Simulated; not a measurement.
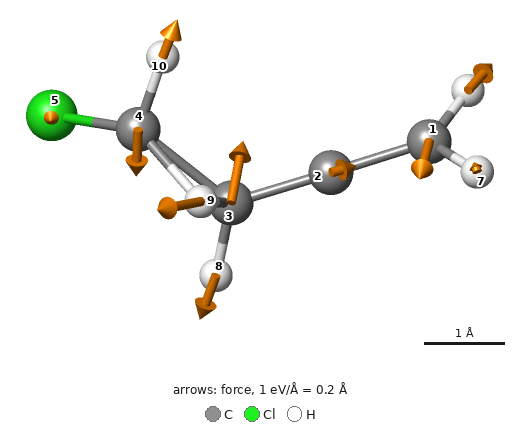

Starting geometry of C$_{4}$H$_{5}$Cl with the computed forces as orange arrows. The picture is a ball-and-stick view, seen face on.

The run was meant to prepare an end point of a later path (hydrogen shift) calculation, from a guessed geometry; whether the relaxed structure still is that end point isn't judged here.

Computed with RKS LDA/def2-SVP.

The input:
```yaml
crystal:
  periodic: [false, false, false]
  atoms:
    - { symbol: C, position_ang: [0.1636, 1.0293, 1.8521] }
    - { symbol: C, position_ang: [-0.1889, 0.2818, 0.8548] }
    - { symbol: C, position_ang: [-0.5186, -0.51, -0.1425] }
    - { symbol: C, position_ang: [0.2058, -0.4552, -1.4901] }
    - { symbol: Cl, position_ang: [0.8295, -2.0584, -1.9023] }
    - { symbol: H, position_ang: [0.992, 0.904, 2.4487] }
    - { symbol: H, position_ang: [-0.4851, 1.9275, 2.0838] }
    - { symbol: H, position_ang: [-1.2268, -1.2343, 0.0238] }
    - { symbol: H, position_ang: [-0.85657, 0.18232, -0.91358] }
    - { symbol: H, position_ang: [0.9336, 0.2795, -1.5278] }
basis:
  gaussian: { orbitals: def2-SVP }
hamiltonian:
  xc: lda
relax:
  f_tol: 0.02
  max_steps: 50
output:
  orbitals: {}
```

Command:
```bash
dft run input.yaml --threads 2 --pin off --max-ram 3072MiB --backend cpu --events-out ev --progress --plain --runs-dir out
```

### What follows when this structure is relaxed?

It isn't relaxed: the largest force vector, on H9, is 4.97 eV/Å. The final displacements follow the starting forces only in part (cosine between the two patterns 0.38). The atom that moves furthest after the best rigid fit is H9 (1.25 Å). By element the largest moves are H 1.25 Å, C 0.23 Å, Cl 0.15 Å. Some distances before and after: C3–H9 1.090 → 2.153 Å, C4–H9 1.367 → 1.111 Å, C1–H6 1.029 → 1.106 Å, C3–C4 1.531 → 1.484 Å. Bonds break: C3–H9 (1.09 → 2.15 Å). Bond angles that change, for instance: C3–C4–H9 43.7° → 111.3°, Cl5–C4–H9 142.7° → 106.2°, H9–C4–H10 103.4° → 108.7°. The energy falls by 4.309 eV in 17 accepted moves (19 points after the start). The largest force component goes from 4.4 to 0.011 eV/Å. The line search rejected the trial steps at points 7, 9 of the run, counted from 0.

Time and hardware: the LDA/def2-SVP relaxation behind this (10 atoms in its input) took 18 s of wall time on 2 threads of Arm Neoverse V2, with a peak memory of 0.13 GiB. The host was shared with other jobs. The program was a development build.
